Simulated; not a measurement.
# ClFGaH6N: two geometries relaxed, part 2 of 2

Are the two ends of the reaction (exchange6) separate minima, and which lies lower? Each is relaxed from a guess. Meant to form: Ga1–F6, H5–N8, H7–Cl2; to break: Ga1–Cl2, H5–F6, H7–N8. The start is a guess near the saddle point, from which both ends are pulled out.

RKS revPBE/def2-SVP. The steps go on from the part before.

## Step 4: Pulling towards end B

Springs on the bonds that form and break draw the guess towards this end; the thresholds are loose.

Contents of input.yaml:

```yaml
crystal:
  periodic: [false, false, false]
  atoms:
    - { symbol: Ga, position_ang: [-1.6494, -0.3468, -0.9945] }
    - { symbol: Cl, position_ang: [0.5852, 0.6189, -1.9442] }
    - { symbol: H, position_ang: [-1.7359, -1.8167, -1.4419] }
    - { symbol: H, position_ang: [-2.7045, 0.7734, -1.0099] }
    - { symbol: H, position_ang: [0.1362, -0.1477, 1.1593] }
    - { symbol: F, position_ang: [-1.0223, -0.4635, 1.0327] }
    - { symbol: H, position_ang: [1.281, 0.4774, -0.3383] }
    - { symbol: "N", position_ang: [1.3945, 0.2523, 0.969] }
    - { symbol: H, position_ang: [1.6304, 1.1153, 1.4338] }
    - { symbol: H, position_ang: [2.0847, -0.4627, 1.1339] }
basis:
  gaussian: { orbitals: def2-SVP }
hamiltonian:
  xc: revpbe
relax:
  f_tol: 0.15
  max_steps: 25
  restrain:
    - { distance: [0, 5], at: 1.79, k: 30.0 }
    - { distance: [4, 7], at: 1.02, k: 30.0 }
    - { distance: [6, 1], at: 1.33, k: 30.0 }
    - { distance: [0, 1], at: 3.54, k: 30.0 }
    - { distance: [4, 5], at: 2.18, k: 30.0 }
    - { distance: [6, 7], at: 2.32, k: 30.0 }
```

Started as:

```console
> dft run input.yaml --threads 2 --pin off --max-ram 3072MiB --backend cpu --events-out ev --progress --plain --runs-dir out
```

Output:

```text
Warning: RAYON_NUM_THREADS=2 ignored (pool sized by the plan → 2); use --threads N
The last accepted step is kept in <dir> (removed where the run ends without a failure and the disk answers)
Engine: dft, x86_64-unknown-linux-gnu
Functional definition: revPBE
  parameter kappa = 1.245
  parameter beta = 0.06672455060314922
  exchange = pbe_x(kappa = kappa, mu = beta*pi^2/3)
  correlation = pbe_c(beta = beta)
1218 factors; their error is unknown
mean field evaluation 1: about -69178.1873 eV, gradient 6.4e1 eV
mean field evaluation 2: about -69156.2617 eV, gradient 1.2e2 eV
mean field evaluation 4: about -69185.3572 eV, gradient 9.3e0 eV
mean field evaluation 8: about -69185.5076 eV, gradient 1.7e-1 eV
mean field evaluation 16: about -69185.4463 eV, gradient 1.9e-4 eV
mean field -69185.44626350 eV, -2542.5182546037 hartree, gradient 1.8e-5 eV, S^2 0.000000; 0 other end points of the search recorded, 0 dependent functions left out
the calculation of the forces begins
reference -69185.44631698 eV, -2542.5182565691 hartree; 35, 35 occupied and 73, 73 virtual orbitals, 1218 factors
relax step   1: F+E_penalty+E_count = -69185.44626350 eV  Δ(F+E_penalty+E_count) = +0.000e0 eV  max|allowed force component| = 3.109e0 eV/Å  E_restraint = 47.62244383 eV  max|allowed force component, restraints' pulls added| = 3.827e1 eV/Å  Δτ_max = 0.0000 Å  (29 SCF iters, accepted)
  distance Ga 0 - F 5 = 2.1252 Å
  distance H 4 - N 7 = 1.3340 Å
  distance H 6 - Cl 1 = 1.7559 Å
  distance Ga 0 - Cl 1 = 2.6130 Å
  distance H 4 - F 5 = 1.2074 Å
  distance H 6 - N 7 = 1.3314 Å
these checks for a lower state are left out or cut short: starts, cluster_reference, orbital_swaps, neighbouring_geometries, increment
1218 factors; their error is unknown
mean field -69185.17707545 eV, -2542.5083621254 hartree, gradient 9.4e-6 eV, S^2 0.000000; 0 other end points of the search recorded, 0 dependent functions left out
the calculation of the forces begins
reference -69185.17712891 eV, -2542.5083640902 hartree; 35, 35 occupied and 73, 73 virtual orbitals, 1218 factors
relax step   2: F+E_penalty+E_count = -69185.17707545 eV  Δ(F+E_penalty+E_count) = +2.692e-1 eV  max|allowed force component| = 2.563e0 eV/Å  E_restraint = 19.52335049 eV  max|allowed force component, restraints' pulls added| = 2.499e1 eV/Å  Δτ_max = 0.1949 Å  (35 SCF iters, accepted)
  distance Ga 0 - F 5 = 1.9535 Å
  distance H 4 - N 7 = 1.1438 Å
  distance H 6 - Cl 1 = 1.5254 Å
  distance Ga 0 - Cl 1 = 2.9799 Å
  distance H 4 - F 5 = 1.5107 Å
  distance H 6 - N 7 = 1.6421 Å
these checks for a lower state are left out or cut short: starts, cluster_reference, orbital_swaps, neighbouring_geometries, increment
1218 factors; their error is unknown
mean field evaluation 32: about -69184.9768 eV, gradient 2.9e-5 eV
mean field -69184.97680044 eV, -2542.5010021547 hartree, gradient 2.0e-5 eV, S^2 0.000000; 0 other end points of the search recorded, 0 dependent functions left out
the calculation of the forces begins
reference -69184.97685361 eV, -2542.5010041085 hartree; 35, 35 occupied and 73, 73 virtual orbitals, 1218 factors
relax step   3: F+E_penalty+E_count = -69184.97680044 eV  Δ(F+E_penalty+E_count) = +2.003e-1 eV  max|allowed force component| = 3.081e0 eV/Å  E_restraint = 4.60839540 eV  max|allowed force component, restraints' pulls added| = 9.778e0 eV/Å  Δτ_max = 0.1947 Å  (35 SCF iters, accepted)
  distance Ga 0 - F 5 = 1.8075 Å
  distance H 4 - N 7 = 0.9620 Å
  distance H 6 - Cl 1 = 1.3413 Å
  distance Ga 0 - Cl 1 = 3.2507 Å
  distance H 4 - F 5 = 1.8652 Å
  distance H 6 - N 7 = 1.9727 Å
these checks for a lower state are left out or cut short: starts, cluster_reference, orbital_swaps, neighbouring_geometries, increment
1218 factors; their error is unknown
mean field -69184.83816795 eV, -2542.4959075045 hartree, gradient 1.9e-5 eV, S^2 0.000000; 0 other end points of the search recorded, 0 dependent functions left out
the calculation of the forces begins
reference -69184.83822232 eV, -2542.4959095027 hartree; 35, 35 occupied and 73, 73 virtual orbitals, 1218 factors
relax step   4: F+E_penalty+E_count = -69184.83816795 eV  Δ(F+E_penalty+E_count) = +1.386e-1 eV  max|allowed force component| = 1.169e0 eV/Å  E_restraint = 0.17376326 eV  max|allowed force component, restraints' pulls added| = 2.053e0 eV/Å  Δτ_max = 0.1929 Å  (30 SCF iters, accepted)
  distance Ga 0 - F 5 = 1.7741 Å
  distance H 4 - N 7 = 0.9940 Å
  distance H 6 - Cl 1 = 1.2974 Å
  distance Ga 0 - Cl 1 = 3.5010 Å
  distance H 4 - F 5 = 2.1170 Å
  distance H 6 - N 7 = 2.2559 Å
these checks for a lower state are left out or cut short: starts, cluster_reference, orbital_swaps, neighbouring_geometries, increment
1218 factors; their error is unknown
mean field -69185.02635597 eV, -2542.5028232869 hartree, gradient 2.6e-5 eV, S^2 0.000000; 0 other end points of the search recorded, 0 dependent functions left out
the calculation of the forces begins
reference -69185.02641363 eV, -2542.5028254055 hartree; 35, 35 occupied and 73, 73 virtual orbitals, 1218 factors
relax step   5: F+E_penalty+E_count = -69185.02635597 eV  Δ(F+E_penalty+E_count) = -1.882e-1 eV  max|allowed force component| = 1.342e0 eV/Å  E_restraint = 0.04162951 eV  max|allowed force component, restraints' pulls added| = 2.663e0 eV/Å  Δτ_max = 0.1975 Å  (33 SCF iters, accepted)
  distance Ga 0 - F 5 = 1.7931 Å
  distance H 4 - N 7 = 1.0608 Å
  distance H 6 - Cl 1 = 1.3106 Å
  distance Ga 0 - Cl 1 = 3.5380 Å
  distance H 4 - F 5 = 2.1706 Å
  distance H 6 - N 7 = 2.2948 Å
these checks for a lower state are left out or cut short: starts, cluster_reference, orbital_swaps, neighbouring_geometries, increment
1218 factors; their error is unknown
mean field -69185.10493646 eV, -2542.5057110664 hartree, gradient 6.0e-6 eV, S^2 0.000000; 0 other end points of the search recorded, 0 dependent functions left out
the calculation of the forces begins
reference -69185.10499421 eV, -2542.5057131888 hartree; 35, 35 occupied and 73, 73 virtual orbitals, 1218 factors
relax step   6: F+E_penalty+E_count = -69185.10493646 eV  Δ(F+E_penalty+E_count) = -7.858e-2 eV  max|allowed force component| = 7.285e-1 eV/Å  E_restraint = 0.01411522 eV  max|allowed force component, restraints' pulls added| = 1.326e0 eV/Å  Δτ_max = 0.2000 Å  (29 SCF iters, accepted)
  distance Ga 0 - F 5 = 1.7941 Å
  distance H 4 - N 7 = 1.0431 Å
  distance H 6 - Cl 1 = 1.3254 Å
  distance Ga 0 - Cl 1 = 3.5362 Å
  distance H 4 - F 5 = 2.1773 Å
  distance H 6 - N 7 = 2.3013 Å
these checks for a lower state are left out or cut short: starts, cluster_reference, orbital_swaps, neighbouring_geometries, increment
1218 factors; their error is unknown
mean field evaluation 64: about -69185.1238 eV, gradient 8.2e-6 eV
mean field -69185.12379356 eV, -2542.5064040522 hartree, gradient 8.2e-6 eV, S^2 0.000000; 0 other end points of the search recorded, 0 dependent functions left out
the calculation of the forces begins
reference -69185.12385137 eV, -2542.5064061765 hartree; 35, 35 occupied and 73, 73 virtual orbitals, 1218 factors
relax step   7: F+E_penalty+E_count = -69185.12379356 eV  Δ(F+E_penalty+E_count) = -1.886e-2 eV  max|allowed force component| = 8.461e-1 eV/Å  E_restraint = 0.01269986 eV  max|allowed force component, restraints' pulls added| = 1.263e0 eV/Å  Δτ_max = 0.1968 Å  (29 SCF iters, accepted)
  distance Ga 0 - F 5 = 1.7974 Å
  distance H 4 - N 7 = 1.0328 Å
  distance H 6 - Cl 1 = 1.3503 Å
  distance Ga 0 - Cl 1 = 3.5273 Å
  distance H 4 - F 5 = 2.1771 Å
  distance H 6 - N 7 = 2.3134 Å
these checks for a lower state are left out or cut short: starts, cluster_reference, orbital_swaps, neighbouring_geometries, increment
1218 factors; their error is unknown
mean field -69185.17382956 eV, -2542.5082428413 hartree, gradient 1.7e-5 eV, S^2 0.000000; 0 other end points of the search recorded, 0 dependent functions left out
the calculation of the forces begins
reference -69185.17388726 eV, -2542.5082449618 hartree; 35, 35 occupied and 73, 73 virtual orbitals, 1218 factors
relax step   8: F+E_penalty+E_count = -69185.17382956 eV  Δ(F+E_penalty+E_count) = -5.004e-2 eV  max|allowed force component| = 5.457e-1 eV/Å  E_restraint = 0.00536588 eV  max|allowed force component, restraints' pulls added| = 9.084e-2 eV/Å  Δτ_max = 0.0958 Å  (28 SCF iters, accepted)
  distance Ga 0 - F 5 = 1.7975 Å
  distance H 4 - N 7 = 1.0272 Å
  distance H 6 - Cl 1 = 1.3263 Å
  distance Ga 0 - Cl 1 = 3.5346 Å
  distance H 4 - F 5 = 2.1779 Å
  distance H 6 - N 7 = 2.3057 Å
1218 factors; their error is unknown
mean field -69185.17382956 eV, -2542.5082428413 hartree, gradient 1.7e-5 eV, S^2 0.000000; 1 other end points of the search recorded, 0 dependent functions left out
the calculation of the forces begins
reference -69185.17388726 eV, -2542.5082449618 hartree; 35, 35 occupied and 73, 73 virtual orbitals, 1218 factors
Total energy: -69185.17388726 eV, -2542.5082449618 hartree
Atom 0 at    -2.106908    -0.534849    -0.811285 Å, force     0.093724     0.074593    -0.260604 eV/Å
Atom 1 at     0.830378     0.779207    -2.273881 Å, force    -0.092557    -0.091786     0.254690 eV/Å
Atom 2 at    -1.901058    -1.906314    -1.551587 Å, force    -0.013358    -0.003033    -0.001263 eV/Å
Atom 3 at    -2.907639     0.781299    -1.123264 Å, force    -0.009316    -0.004394     0.000375 eV/Å
Atom 4 at     0.626724    -0.053125     1.410358 Å, force    -0.175065    -0.061614     0.038587 eV/Å
Atom 5 at    -1.419788    -0.543793     0.849664 Å, force     0.109777     0.007950     0.186672 eV/Å
Atom 6 at     1.314292     0.648849    -1.045895 Å, force     0.004690    -0.057085     0.281673 eV/Å
Atom 7 at     1.585625     0.255763     1.209835 Å, force     0.060104     0.150087    -0.545699 eV/Å
Atom 8 at     1.766059     1.069901     1.812373 Å, force     0.026697    -0.065444     0.012848 eV/Å
Atom 9 at     2.212216    -0.497038     1.523583 Å, force    -0.004698     0.050726     0.032722 eV/Å
Dipole moment:     0.070315    -0.062951     0.301910 e Å
```

It took 12 s on 2 threads of Intel Xeon Platinum 8488C (Sapphire Rapids), shared host; peak memory 0.16 GiB.

Relaxation path:

| step | energy from step 1 (eV) | largest force component (eV/Å) |
| --- | --- | --- |
| 1 | 0.0000 | 3.1090 |
| 2 | 0.2692 | 2.5630 |
| 3 | 0.4695 | 3.0810 |
| 4 | 0.6081 | 1.1689 |
| 5 | 0.4199 | 1.3416 |
| 6 | 0.3413 | 0.7285 |
| 7 | 0.3225 | 0.8461 |
| 8 | 0.2724 | 0.5457 |

Step 1 is the start. Energies and forces in the table leave out the springs, which the log lists apart; the run stops on the force with the springs' pull added.

After: Bond lengths: Ga1–H3 1.572 Å, Ga1–H4 1.572 Å, Ga1–F6 1.797 Å, Cl2–H7 1.326 Å, H5–N8 1.027 Å, N8–H9 1.029 Å, N8–H10 1.028 Å. Angles: H3–Ga1–H4 134.7°, H3–Ga1–F6 112.4°, H4–Ga1–F6 112.5°, H5–N8–H9 106.7°, H5–N8–H10 106.8°, H9–N8–H10 107.1°.

Pairs that crossed the distance rule for bonds on the way: came closer Cl2–H7, H5–N8; moved apart Ga1–Cl2.

## Step 5: Relaxing end B

It starts where the restrained run ended.

Contents of input.yaml:

```yaml
crystal:
  periodic: [false, false, false]
  atoms:
    - { symbol: Ga, position_ang: [-2.106908, -0.534849, -0.811285] }
    - { symbol: Cl, position_ang: [0.830378, 0.779207, -2.273881] }
    - { symbol: H, position_ang: [-1.901058, -1.906314, -1.551587] }
    - { symbol: H, position_ang: [-2.907639, 0.781299, -1.123264] }
    - { symbol: H, position_ang: [0.626724, -0.053125, 1.410358] }
    - { symbol: F, position_ang: [-1.419788, -0.543793, 0.849664] }
    - { symbol: H, position_ang: [1.314292, 0.648849, -1.045895] }
    - { symbol: "N", position_ang: [1.585625, 0.255763, 1.209835] }
    - { symbol: H, position_ang: [1.766059, 1.069901, 1.812373] }
    - { symbol: H, position_ang: [2.212216, -0.497038, 1.523583] }
basis:
  gaussian: { orbitals: def2-SVP }
hamiltonian:
  xc: revpbe
relax:
  f_tol: 0.03
  max_steps: 50
```

Started as:

```console
> dft run input.yaml --threads 2 --pin off --max-ram 3072MiB --backend cpu --events-out ev --progress --plain --runs-dir out
```

Output (excerpt; [...] marks lines left out):

```text
Warning: RAYON_NUM_THREADS=2 ignored (pool sized by the plan → 2); use --threads N
[...]
[... 1 set-up line as earlier in the session ...]
[...]
1218 factors; their error is unknown
[...]
mean field -69185.17385748 eV, -2542.5082438674 hartree, gradient 1.4e-5 eV, S^2 0.000000; 0 other end points of the search recorded, 0 dependent functions left out
[...]
reference -69185.17391556 eV, -2542.5082460015 hartree; 35, 35 occupied and 73, 73 virtual orbitals, 1218 factors
relax step   1: F+E_penalty+E_count = -69185.17385748 eV  Δ(F+E_penalty+E_count) = +0.000e0 eV  max|allowed force component| = 5.457e-1 eV/Å  Δτ_max = 0.0000 Å  (29 SCF iters, accepted)
[...]
relax step   4: F+E_penalty+E_count = -69185.72373062 eV  Δ(F+E_penalty+E_count) = -2.052e-1 eV  max|allowed force component| = 1.073e0 eV/Å  Δτ_max = 0.1944 Å  (30 SCF iters, accepted)
[...]
Total energy: -69186.47404716 eV, -2542.5560249568 hartree
Atom 0 at    -1.605171    -0.336269    -0.991866 Å, force    -0.002191    -0.000927    -0.007808 eV/Å
Atom 1 at     0.368390     0.511689    -1.945165 Å, force    -0.003924    -0.001890     0.000466 eV/Å
Atom 2 at    -1.750113    -1.840993    -1.454965 Å, force    -0.001709     0.001188    -0.003016 eV/Å
Atom 3 at    -2.671643     0.830164    -0.981484 Å, force     0.000429     0.000162    -0.001178 eV/Å
Atom 4 at     0.283885    -0.095522     1.051738 Å, force    -0.012996    -0.004661     0.002386 eV/Å
Atom 5 at    -0.990383    -0.456013     0.860107 Å, force     0.017859     0.004215     0.007958 eV/Å
Atom 6 at     1.381153     0.471511    -0.108131 Å, force     0.000326    -0.001286     0.002657 eV/Å
Atom 7 at     1.366017     0.263733     0.933105 Å, force     0.001269     0.001320    -0.002829 eV/Å
Atom 8 at     1.563680     1.116632     1.472702 Å, force     0.000680     0.000431     0.001054 eV/Å
Atom 9 at     2.054087    -0.465032     1.163860 Å, force     0.000258     0.001448     0.000310 eV/Å
Dipole moment:     1.091951     0.156590     0.978329 e Å
```

It took 21 s on 2 threads of Intel Xeon Platinum 8488C (Sapphire Rapids), shared host; peak memory 0.17 GiB.

Step by step:

| step | energy from step 1 (eV) | largest force component (eV/Å) |
| --- | --- | --- |
| 1 | 0.0000 | 0.5457 |
| 2 | -0.1678 | 0.6816 |
| 3 | -0.3447 | 1.0488 |
| 4 | -0.5499 | 1.0732 |
| 5 | -0.8090 | 0.6853 |
| 6 | -0.9639 | 2.3915 |
| 7 | -1.1531 | 1.5083 |
| 8 | -1.1655 | 1.0873 |
| 9 | -1.1946 | 1.4219 |
| 10 | -1.2662 | 0.3789 |
| 11 | -1.2938 | 0.2253 |
| 12 | -1.2990 | 0.0779 |
| 13 | -1.3000 | 0.0324 |
| 14 | -1.3001 | 0.0179 |

Step 1 is the start.

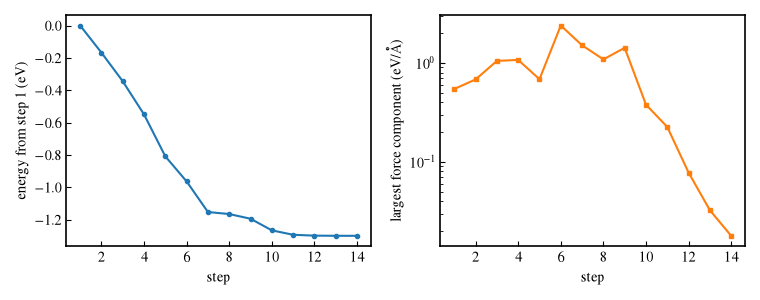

Energy and largest force along the relaxation.

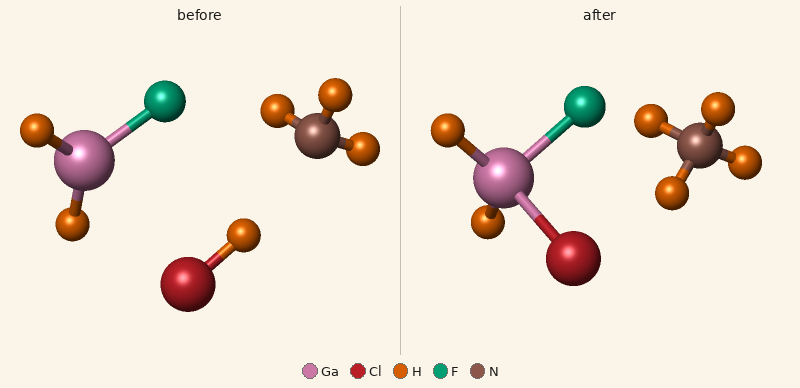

Before and after, at one scale.

After: Bond lengths: Ga1–Cl2 2.350 Å, Ga1–H3 1.581 Å, Ga1–H4 1.581 Å, Ga1–F6 1.955 Å, H5–N8 1.146 Å, H7–N8 1.062 Å, N8–H9 1.028 Å, N8–H10 1.028 Å. Angles: Cl2–Ga1–H3 107.6°, Cl2–Ga1–H4 107.6°, Cl2–Ga1–F6 98.2°, H3–Ga1–H4 130.0°, H3–Ga1–F6 104.4°, H4–Ga1–F6 104.5°, H5–N8–H7 100.2°, H5–N8–H9 112.8°, H5–N8–H10 112.7°, H7–N8–H9 110.5°, H7–N8–H10 110.4°, H9–N8–H10 110.0°.

Pairs that crossed the distance rule for bonds on the way: came closer Ga1–Cl2, H7–N8; moved apart Cl2–H7.

## Step 6: What came out

The summary covers parts 1 to 2.

| quantity | value |
| --- | --- |
| end A | 13 moves, 1.089 eV lower |
| end B | 13 moves, 1.300 eV lower |
| largest difference between the ends | 0.01 Å |
| end B relative to end A | +0.000 eV |

What this shows: Both starts fell into the same minimum (no atom differs by more than 0.01 Å), so from this start no second minimum was found and no band was run; another arrangement could still be one.
